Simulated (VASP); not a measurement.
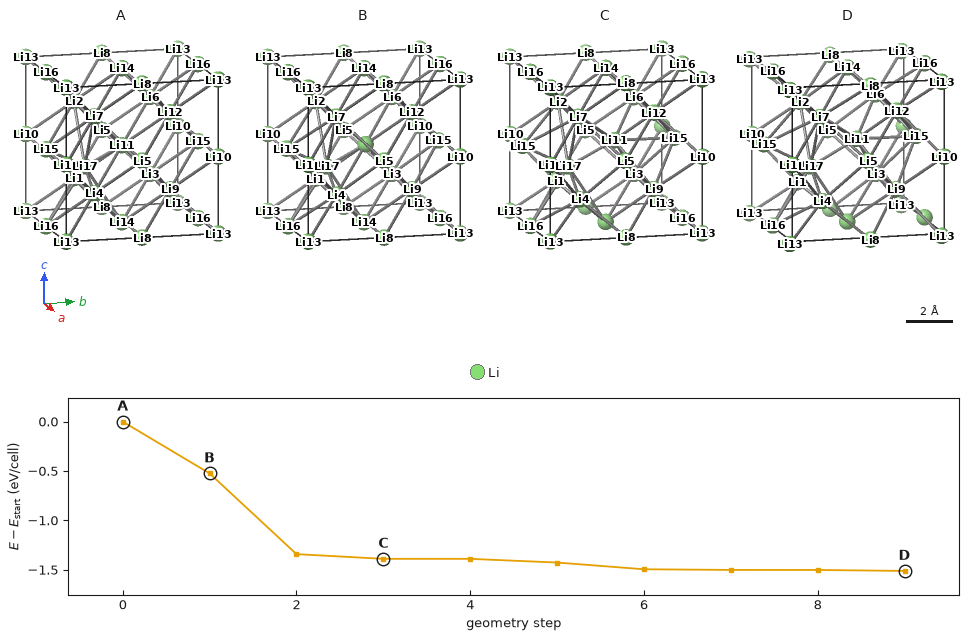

Frames of a relaxation of a defect cell of composition Li, marked on the history of the run. A ball-and-stick model of the cell of the calculation, reduced to other axes (origin shifted), seen slightly off an axis. Lengths and directions refer to the drawn axes.

The run lets the atoms move in a fixed cell.

All numbers below come from Kohn-Sham DFT of a periodic cell, PBE, VASP PAW PBE potentials, recommended (VASP).

The input:
```
PREC = Accurate
ENCUT = 520
EDIFF = 1E-7
ISMEAR = -1
SIGMA = 0.15
LREAL = Auto
LASPH = True
NELM = 100
ALGO = Fast
ISIF = 2
LWAVE = False
LCHARG = False
GGA = PE
IBRION = 2
NSW = 45
EDIFFG = -0.08
```

Run as
```bash
cat potpaw_PBE.64/Li_sv/POTCAR > POTCAR
mpirun -np 1 vasp_std > vasp.out
```

What happens along the run?

Answer. The run was cut off at its time limit before the relaxation converged, so the last structure is only a point on the way. Li11 moves most: 0.48 Å along [0 3 2]. The cell stays as it was. Some distances before and after: Li11–Li15 3.490 → 2.718 Å, Li4–Li11 3.022 → 3.790 Å, Li1–Li11 3.022 → 3.782 Å, Li4–Li15 3.022 → 3.759 Å. After 9 geometry steps the energy has fallen by 1.511 eV per cell of the calculation. Largest force component: 1.6 eV/Å at the start, 0.13 eV/Å at the end. It ran on 1 thread of AMD EPYC 7R13 Processor (Zen 3), with other jobs on the host. From step 0 to 1: Li11 moves most (0.09 Å), energy −0.524 eV per cell of the calculation. From step 1 to 3: Li11 moves most (0.35 Å), energy −0.864 eV per cell of the calculation. From step 3 to 9: Li atoms move most (0.16 Å), energy −0.123 eV per cell of the calculation.

Limits of the set-up: the k-point mesh is coarse for a cell with partly filled bands; the periodic images lie only 7.0 Å apart, so the values are limited by the cell's size.

Time and hardware: the PBE relaxation behind this (17 atoms in its input) was stopped at its time limit after 68 min of wall time on one MPI rank of AMD EPYC 7R13 (Zen 3). The machine was shared with other jobs.
